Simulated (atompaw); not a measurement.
# Ho: variants of one PAW (atompaw) potential

Aim: generate and test one potential in full, then change one design choice at a time and see what happens to hardness, ghosts and scattering.

Program: atompaw 4.2.0.5. Reference atom: LDA (PW92), scalar-relativistic, spherical and spin-unpolarised. All values are calculated.

3 further runs of the same task are left out: 1 that didn't finish, 2 set aside as unsound or not needed.

### 1 The design

The settings as typed:

* element: holmium (Ho, Z = 67)
* type: PAW
* frozen core: [Kr] 4d10
* valence charge: 21
* reference configuration: 4f11 5s2 5p6 5d0 6s0 6p0 (charge +2)
* partial waves: 5s (bound): rc 1.40 bohr; 6s (bound, empty): rc 2.55 bohr; 5p (bound): rc 2.20 bohr; 6p (bound, empty): rc 3.00 bohr; 5d (bound, empty): rc 3.00 bohr; 5d channel at 0.4 Ry: rc 2.25 bohr; 4f (bound): rc 0.70 bohr; 4f channel at -0.5 Ry: rc 0.70 bohr
* local potential: bessel scheme, radius 2.10 bohr
* core correction: smooth core density matched at 1.60 bohr
* augmentation charge: sinc compensation charge, radius 2.25 bohr; PAW radius 3.00 bohr; waves and projectors: custom rrkj vanderbiltortho

### 2 The first potential

Input file Ho.input:

```
Ho 67
LDA-PW scalarrelativistic loggrid 2001 logderivrange -7 5 301
6 6 5 4 0 0
6 0 0
6 1 0
5 2 0
4 3 11
0 0 0
c
c
c
c
v
v
c
c
c
v
v
c
c
v
v
3
3.00 2.25 2.10 1.60
n
n
y
0.4
n
y
-0.5
n
custom rrkj vanderbiltortho sinc
bessel
1.40
2.55
2.20
3.00
3.00
2.25
0.70
0.70
PWSCFOUT
UPFDX 0.0125d0 UPFXMIN -7.d0 UPFZMESH 67.d0
END
```

Run with:

```console
$ atompaw < Ho.input > Ho.log
```

What the program wrote to the file Ho (summary file):

```text
 Completed calculations for Ho (AE)

 Exchange-correlation type: LDA, Perdew-Wang correlation

 Radial integration grid is logarithmic 
 r0 =   1.0133651E-04 h =   6.7895459E-03   n =      2001 rmax =   8.0000000E+01

 Scalar relativistic calculation

 AEatom converged in  44 iterations
   nz     =  67.00
   delta  =       4.575446779575E-16

 All Electron Orbital energies:         
  n  l      occupancy      energy
  1  0      2.0000000E+00 -4.0765824E+03
  2  0      2.0000000E+00 -6.8282298E+02
  3  0      2.0000000E+00 -1.5326911E+02
  4  0      2.0000000E+00 -3.1067444E+01
  5  0      2.0000000E+00 -4.7725535E+00
  6  0      0.0000000E+00 -1.0805175E+00
  2  1      6.0000000E+00 -6.0527607E+02
  3  1      6.0000000E+00 -1.2957468E+02
  4  1      6.0000000E+00 -2.3266943E+01
  5  1      6.0000000E+00 -2.9636709E+00
  6  1      0.0000000E+00 -7.3980301E-01
  3  2      1.0000000E+01 -9.9456210E+01
  4  2      1.0000000E+01 -1.2731079E+01
  5  2      0.0000000E+00 -1.0069931E+00
  4  3      1.1000000E+01 -1.2929843E+00

 Total energy
   Total                    :   -25215.17758331332880

 ---
 Completed calculations for Ho (SC)

 Exchange-correlation type: LDA, Perdew-Wang correlation

 Radial integration grid is logarithmic 
 r0 =   1.0133651E-04 h =   6.7895459E-03   n =      2001 rmax =   8.0000000E+01

 Scalar relativistic calculation

 SCatom converged in   4 iterations
   nz     =  67.00
   delta  =       5.127618514009E-16

 Valence Electron Orbital energies:         
  n  l      occupancy      energy
   5  0      2.0000000E+00 -4.7725535E+00
   6  0      0.0000000E+00 -1.0805175E+00
   5  1      6.0000000E+00 -2.9636709E+00
   6  1      0.0000000E+00 -7.3980301E-01
   5  2      0.0000000E+00 -1.0069931E+00
   4  3      1.1000000E+01 -1.2929843E+00

 Total energy
   Total                    :   -25215.17758331117147
   Valence                  :     -812.19087858112664

 PAW parameters: 
       lmax =            3
         rc =    3.0121183536756688     
        irc =         1518
   rc_shape =    2.2647663008960670     
    rc_vloc =    2.1017768392164835     
    rc_core =    1.6018932662313874     
   Vloc: truncated form - Vps(r)=A.sin(qr)/r for r<rc
   Projector type: RRKJ pseudization + Vanderbilt ortho.
   Sinc^2 compensation charge shape zeroed at   2.2648E+00

 Number of basis functions     8
 No.   n  nodes  l      Energy         Cp coeff         Occ
  1    5    4    0   -0.4772554E+01 -0.3934447E+00  0.2000000E+01
  2    6    5    0   -0.1080518E+01  0.5299187E+01  0.0000000E+00
  3    5    3    1   -0.2963671E+01 -0.7970874E+00  0.6000000E+01
  4    6    4    1   -0.7398030E+00  0.9116026E+01  0.0000000E+00
  5    5    2    2   -0.1006993E+01 -0.7787381E+01  0.0000000E+00
  6  999    3    2    0.4000000E+00 -0.1048399E+01  0.0000000E+00
  7    4    0    3   -0.1292984E+01 -0.3509127E+01  0.1100000E+02
  8  999    1    3   -0.5000000E+00 -0.2035424E+02  0.0000000E+00

 Eigenvalues of overlap operator (in the basis of projectors):
    1        3.72474731E-01
    2        5.52775734E-01
    3        5.60579938E-01
    4        1.24575586E+00
    5        8.03964619E+00
    6        2.10493869E+01
    7        1.07415216E+02
    8        2.62630187E+02

 Orbital leakage outside PAW augmentation regions
   orb  is_core?  %out_of_sphere
   1 0    T           0.00
   2 0    T          -0.00
   3 0    T           0.00
   4 0    T           0.00
   5 0    F           0.18
   6 0    F          58.30
   2 1    T          -0.00
   3 1    T          -0.00
   4 1    T           0.00
   5 1    F           1.34
   6 1    F          80.97
   3 2    T           0.00
   4 2    T           0.00
   5 2    F          23.85
   4 3    F           0.51

 Summary of PAW energies
   Total valence energy     :   -812.18948903557168
   Smooth energy            :    298.98068292706978
   One center               :  -1111.17017196264146
   Smooth kinetic           :    326.21686378726611
   Vloc energy              :     -2.29151178234160
   Smooth exch-corr         :    -31.16291079202031
   One-center xc            :   -492.54161039585779
```

Run time: 13 s. Hardware: 1 thread, shared host.

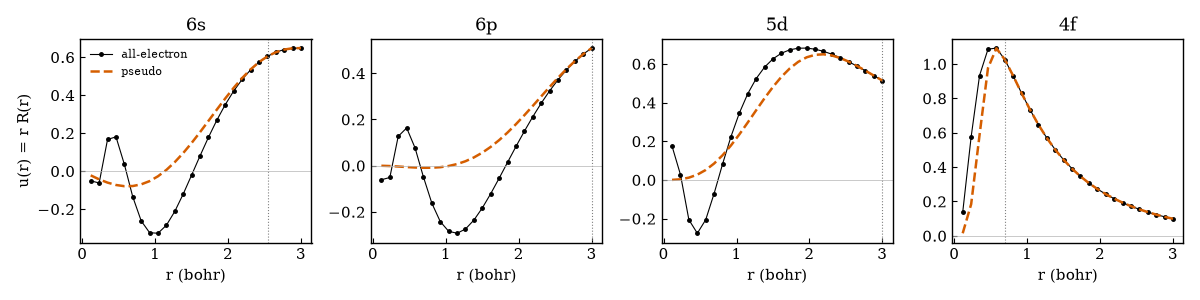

All-electron and pseudo partial waves (6s, 6p, 5d, 4f), with the matching radii dotted. The curves join 26 sampled radii, too few to resolve the innermost nodes.

### 3 Logarithmic derivatives

Taken from the files of the generation run. The phase is arctan(r·u′/u) with u = r·R, unwrapped, with energies in Ry. A pole is an energy at which the radial function vanishes at the test radius. The pseudo phase is shifted by a multiple of π to meet the all-electron one at the reference energy. Levels narrower than the energy grid can be missing from the poles. The last column is the largest difference on the grid between −1 and +1 Ry.

```tsv
channel	radius (bohr)	reference (Ry)	poles AE	poles PS	window around the reference with phases within 0.05 rad (Ry)	largest difference near zero (rad)
s	3.01	-1.08	-4.74, 0.95	-4.74, 0.87	below 2.3	0.009
p	3.01	-0.74	-2.87, 2.23	-2.87, 1.97	below 3.0	0.019
d	3.01	-1.01	-0.43, 4.51	-0.43, 4.72	the whole range	0.000
f	3.01	-1.29	-1.27, 2.28	-1.27, 2.30	below 4.0	0.002
```

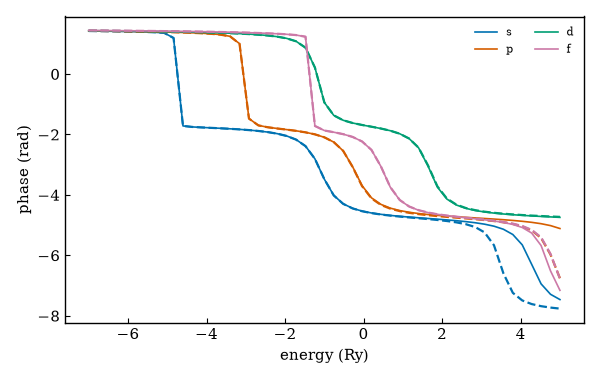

All-electron (solid) and pseudo (dashed) phases against energy.

### 4 Cutoff and ghost test in a Bessel basis

A separate test, outside the generator: the pseudo-atom's Hamiltonian at the reference potential is diagonalised in spherical Bessel functions j_l(qr) that vanish at 20 bohr, with q² up to the cutoff.

All-electron valence levels (Ry): 5s -4.7726, 6s -1.0805, 5p -2.9637, 6p -0.7398, 5d -1.0070, 4f -1.2930. The lowest levels of each channel (Ry) by cutoff; the last column sums, over occupied levels, occupation times the distance from the level at 400 Ry. A positive value at high cutoff is not a bound level.

| cutoff (Ry) | s #1 | s #2 | p #1 | p #2 | d #1 | f #1 | Σ f·Δε (mRy) |
| --- | --- | --- | --- | --- | --- | --- | --- |
| 8 | -4.7265 | -1.0800 | -2.7340 | -0.7396 | -1.0003 | -0.2844 | 12548.1 |
| 18 | -4.7714 | -1.0805 | -2.9632 | -0.7398 | -1.0070 | -0.2868 | 11057.3 |
| 35 | -4.7721 | -1.0805 | -2.9636 | -0.7398 | -1.0070 | -0.2881 | 11038.5 |
| 55 | -4.7723 | -1.0805 | -2.9637 | -0.7398 | -1.0070 | -0.2889 | 11029.6 |
| 90 | -4.7725 | -1.0805 | -2.9637 | -0.7398 | -1.0070 | -0.2910 | 11006.3 |
| 140 | -4.7725 | -1.0805 | -2.9637 | -0.7398 | -1.0070 | -0.3630 | 10213.8 |
| 230 | -4.7725 | -1.0805 | -2.9637 | -0.7398 | -1.0070 | -1.2604 | 342.3 |
| 400 | -4.7725 | -1.0805 | -2.9637 | -0.7398 | -1.0070 | -1.2915 | 0.0 |

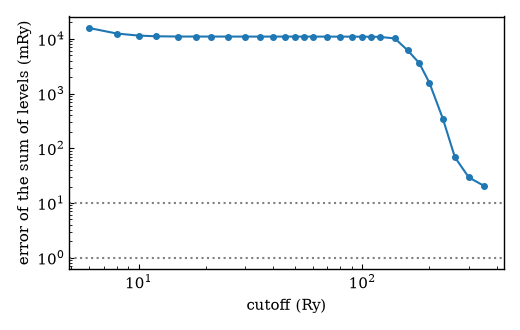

Occupation-weighted error of the valence levels against the cutoff; the dotted lines mark 10 and 1 mRy.

The sum stays within 10 mRy only somewhere over 300 Ry and within 1 mRy only somewhere over 300 Ry. The sum leaves out empty levels, which can need more. Ghost test: no level below the all-electron spectrum of its channel (s, p, d, f tested).

### 5 Now with waves 4f channel at -0.5 Ry: rc 1.58 bohr

Ho.input: that of step 2 with these lines changed.

```diff
@@ -42,3 +42,3 @@
 0.70
-0.70
+1.58
 PWSCFOUT
```

Run with:

```console
$ atompaw < Ho.input > Ho.log
```

Output in the file Ho (summary file):

```text
 Completed calculations for Ho (AE)

 Exchange-correlation type: LDA, Perdew-Wang correlation

 Radial integration grid is logarithmic 
 r0 =   1.0133651E-04 h =   6.7895459E-03   n =      2001 rmax =   8.0000000E+01

 Scalar relativistic calculation

 AEatom converged in  44 iterations
   nz     =  67.00
   delta  =       4.575446779575E-16

[... all-electron levels as in step 2 ...]

 Total energy
   Total                    :   -25215.17758331332880

 ---
 Completed calculations for Ho (SC)

 Exchange-correlation type: LDA, Perdew-Wang correlation

 Radial integration grid is logarithmic 
 r0 =   1.0133651E-04 h =   6.7895459E-03   n =      2001 rmax =   8.0000000E+01

 Scalar relativistic calculation

 SCatom converged in   4 iterations
   nz     =  67.00
   delta  =       5.127618514009E-16

 Valence Electron Orbital energies:         
  n  l      occupancy      energy
   5  0      2.0000000E+00 -4.7725535E+00
   6  0      0.0000000E+00 -1.0805175E+00
   5  1      6.0000000E+00 -2.9636709E+00
   6  1      0.0000000E+00 -7.3980301E-01
   5  2      0.0000000E+00 -1.0069931E+00
   4  3      1.1000000E+01 -1.2929843E+00

 Total energy
   Total                    :   -25215.17758331117147
   Valence                  :     -812.19087858112664

 PAW parameters: 
       lmax =            3
         rc =    3.0121183536756688     
        irc =         1518
   rc_shape =    2.2647663008960670     
    rc_vloc =    2.1017768392164835     
    rc_core =    1.6018932662313874     
   Vloc: truncated form - Vps(r)=A.sin(qr)/r for r<rc
   Projector type: RRKJ pseudization + Vanderbilt ortho.
   Sinc^2 compensation charge shape zeroed at   2.2648E+00

 Number of basis functions     8
 No.   n  nodes  l      Energy         Cp coeff         Occ
  1    5    4    0   -0.4772554E+01 -0.3934447E+00  0.2000000E+01
  2    6    5    0   -0.1080518E+01  0.5299187E+01  0.0000000E+00
  3    5    3    1   -0.2963671E+01 -0.7970874E+00  0.6000000E+01
  4    6    4    1   -0.7398030E+00  0.9116026E+01  0.0000000E+00
  5    5    2    2   -0.1006993E+01 -0.7787381E+01  0.0000000E+00
  6  999    3    2    0.4000000E+00 -0.1048399E+01  0.0000000E+00
  7    4    0    3   -0.1292984E+01 -0.9202041E-01  0.1100000E+02
  8  999    1    3   -0.5000000E+00 -0.2457503E+01  0.0000000E+00

 Eigenvalues of overlap operator (in the basis of projectors):
    1        1.13799298E-01
    2        3.72474731E-01
    3        5.52775734E-01
    4        5.60579938E-01
    5        8.03964619E+00
    6        2.10493869E+01
    7        1.07415216E+02
    8        5.88825388E+02

 Orbital leakage outside PAW augmentation regions
   orb  is_core?  %out_of_sphere
   1 0    T           0.00
   2 0    T          -0.00
   3 0    T           0.00
   4 0    T           0.00
   5 0    F           0.18
   6 0    F          58.30
   2 1    T          -0.00
   3 1    T          -0.00
   4 1    T           0.00
   5 1    F           1.34
   6 1    F          80.97
   3 2    T           0.00
   4 2    T           0.00
   5 2    F          23.85
   4 3    F           0.51

 Summary of PAW energies
   Total valence energy     :   -812.18948903556748
   Smooth energy            :    298.98068292707103
   One center               :  -1111.17017196263851
   Smooth kinetic           :    326.21686378726611
   Vloc energy              :     -2.29151178234034
   Smooth exch-corr         :    -31.16291079202031
   One-center xc            :   -492.54161039585779
```

Run time: 13 s. Hardware: 1 thread, shared host.

With this change the loose cutoff stays at over 300 Ry and there is no bound ghost.

### 6 Now with reference 4f11 5s2 5p6 5d0 6s2 6p0; waves 6s (bound): rc 2.55 bohr

Ho.input: that of step 5 with these lines changed.

```diff
@@ -1,5 +1,4 @@
 Ho 67
-LDA-PW scalarrelativistic loggrid 2001 logderivrange -7 5 301
+LDA-PW scalarrelativistic loggrid 2001 logderivrange -6 5 276
 6 6 5 4 0 0
-6 0 0
 6 1 0
@@ -42,3 +41,3 @@
 0.70
-1.58
+0.70
 PWSCFOUT
```

Run with:

```console
$ atompaw < Ho.input > Ho.log
```

What the program wrote to the file Ho (summary file):

```text
 Completed calculations for Ho (AE)

 Exchange-correlation type: LDA, Perdew-Wang correlation

 Radial integration grid is logarithmic 
 r0 =   1.0133651E-04 h =   6.7895459E-03   n =      2001 rmax =   8.0000000E+01

 Scalar relativistic calculation

 AEatom converged in  70 iterations
   nz     =  67.00
   delta  =       2.394229222361E-15

 All Electron Orbital energies:         
  n  l      occupancy      energy
  1  0      2.0000000E+00 -4.0755303E+03
  2  0      2.0000000E+00 -6.8177719E+02
  3  0      2.0000000E+00 -1.5223062E+02
  4  0      2.0000000E+00 -3.0025993E+01
  5  0      2.0000000E+00 -3.7142032E+00
  6  0      2.0000000E+00 -2.8966633E-01
  2  1      6.0000000E+00 -6.0422961E+02
  3  1      6.0000000E+00 -1.2853605E+02
  4  1      6.0000000E+00 -2.2224428E+01
  5  1      6.0000000E+00 -1.9113531E+00
  6  1      0.0000000E+00 -8.7873072E-02
  3  2      1.0000000E+01 -9.8416914E+01
  4  2      1.0000000E+01 -1.1687047E+01
  5  2      0.0000000E+00 -8.8727457E-02
  4  3      1.1000000E+01 -2.4712708E-01

 Total energy
   Total                    :   -25216.54012370259807

 ---
 Completed calculations for Ho (SC)

 Exchange-correlation type: LDA, Perdew-Wang correlation

 Radial integration grid is logarithmic 
 r0 =   1.0133651E-04 h =   6.7895459E-03   n =      2001 rmax =   8.0000000E+01

 Scalar relativistic calculation

 SCatom converged in   3 iterations
   nz     =  67.00
   delta  =       4.894791152680E-18

 Valence Electron Orbital energies:         
  n  l      occupancy      energy
   5  0      2.0000000E+00 -3.7142032E+00
   6  0      2.0000000E+00 -2.8966633E-01
   5  1      6.0000000E+00 -1.9113531E+00
   6  1      0.0000000E+00 -8.7873072E-02
   5  2      0.0000000E+00 -8.8727457E-02
   4  3      1.1000000E+01 -2.4712707E-01

 Total energy
   Total                    :   -25216.54012368444091
   Valence                  :     -813.52111725730674

 PAW parameters: 
       lmax =            3
         rc =    3.0121183536756688     
        irc =         1518
   rc_shape =    2.2647663008960670     
    rc_vloc =    2.1017768392164835     
    rc_core =    1.6018932662313874     
   Vloc: truncated form - Vps(r)=A.sin(qr)/r for r<rc
   Projector type: RRKJ pseudization + Vanderbilt ortho.
   Sinc^2 compensation charge shape zeroed at   2.2648E+00

 Number of basis functions     8
 No.   n  nodes  l      Energy         Cp coeff         Occ
  1    5    4    0   -0.3714203E+01  0.1204707E+00  0.2000000E+01
  2    6    5    0   -0.2896663E+00 -0.3045101E+01  0.2000000E+01
  3    5    3    1   -0.1911353E+01 -0.6632589E+00  0.6000000E+01
  4    6    4    1   -0.8787307E-01  0.3414994E+02  0.0000000E+00
  5    5    2    2   -0.8872746E-01 -0.2249207E+02  0.0000000E+00
  6  999    3    2    0.4000000E+00 -0.2584561E+00  0.0000000E+00
  7    4    0    3   -0.2471271E+00 -0.3134534E+02  0.1100000E+02
  8  999    1    3   -0.5000000E+00 -0.8112516E+02  0.0000000E+00

 Eigenvalues of overlap operator (in the basis of projectors):
    1        2.15046275E-02
    2        6.91933053E-02
    3        5.83776417E-01
    4        9.52160589E-01
    5        1.25174168E+01
    6        3.62777222E+01
    7        4.21374766E+02
    8        1.19733068E+03

 Orbital leakage outside PAW augmentation regions
   orb  is_core?  %out_of_sphere
   1 0    T           0.00
   2 0    T          -0.00
   3 0    T           0.00
   4 0    T           0.00
   5 0    F           0.20
   6 0    F          74.58
   2 1    T           0.00
   3 1    T           0.00
   4 1    T           0.00
   5 1    F           1.64
   6 1    F          93.69
   3 2    T           0.00
   4 2    T           0.00
   5 2    F          50.65
   4 3    F           0.83

 Summary of PAW energies
   Total valence energy     :   -813.52517804679019
   Smooth energy            :    291.61474580339228
   One center               :  -1105.13992385018241
   Smooth kinetic           :    328.62688817148080
   Vloc energy              :     -8.49097413781155
   Smooth exch-corr         :    -34.12579850582505
   One-center xc            :   -490.19428593217992
```

Run time: 37 s. Hardware: 1 thread, shared host.

Against the first potential, the loose cutoff stays at over 300 Ry and there is no bound ghost.

### 7 Results

Cutoffs, loose and tight: the cutoffs (Ry, on a coarse ladder) from which the occupation-weighted sum of valence levels, in a spherical-Bessel basis at the reference potential, stays within 10 and 1 mRy of its value at 400 Ry; empty and scattering waves don't count. The phase difference is the largest within 1 Ry of zero, over the channels with partial waves. A dash means not determined. The table holds 2 more runs of the series, not printed above.

```tsv
change	outcome	cutoff, loose	cutoff, tight	bound ghosts	phase difference near zero (rad)	lowest overlap eigenvalue (Bessel basis)
first potential	generated	over 300 Ry	over 300 Ry	none	0.019	0.500
waves 4f channel at -0.5 Ry: rc 1.58 bohr	generated	over 300 Ry	over 300 Ry	none	0.019	0.061
reference 4f11 5s2 5p6 5d0 6s2 6p0; waves 6s (bound): rc 2.55 bohr	generated	over 300 Ry	over 300 Ry	none	0.033	0.102
augmentation sinc compensation charge, radius 2.25 bohr; PAW radius 3.00 bohr; waves and projectors: custom polynom2 7 10 vanderbiltortho	failed: atompaw: The overlap operator has at least one negative eigenvalue!	–	–	–	–	–
functional PBEsol	generated	over 300 Ry	over 300 Ry	none	0.020	0.496
```

What this shows: 1 of the changes stops the generator.

The first potential by itself. The potential is very hard: the looser tolerance needs over 300 Ry. The slowest occupied level is 4f: taken alone it needs over 300 Ry to come within 1 mRy, against 30 Ry for 5s. No bound ghost shows below the valence levels. Near zero energy the phases of the channels with partial waves agree within 0.019 rad.
